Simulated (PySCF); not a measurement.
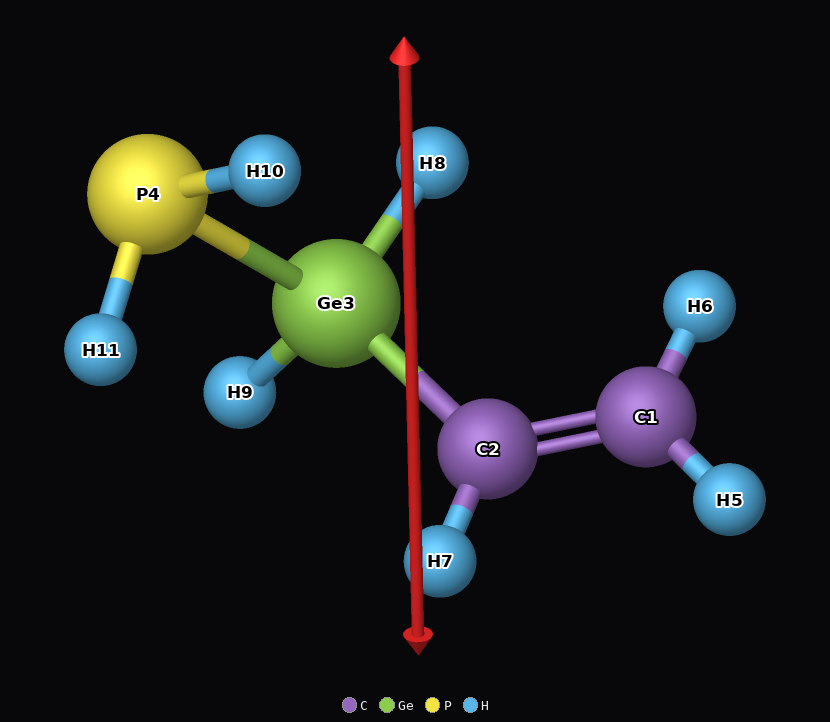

The double arrow shows the direction of the transition dipole to excited singlet state 3 (its length means nothing). The geometry was computed by an optimisation with PBE0-D3(BJ)/def2-SVP. No frequency run is at hand to confirm it as a minimum. Properties computed with TDDFT B3LYP/def2-SVPD, vertical, gas phase, core orbitals frozen in the response (PySCF 2.14.0).

### Where does the transition lie, and how strong is it?

6.38 eV (194 nm), oscillator strength 0.016, mainly HOMO → LUMO+2 (weight 0.73); transition dipole 0.83 D.

The TDDFT B3LYP/def2-SVPD run behind this (11 atoms in its input) took 85 s (wall time) on one thread (processor not recorded).
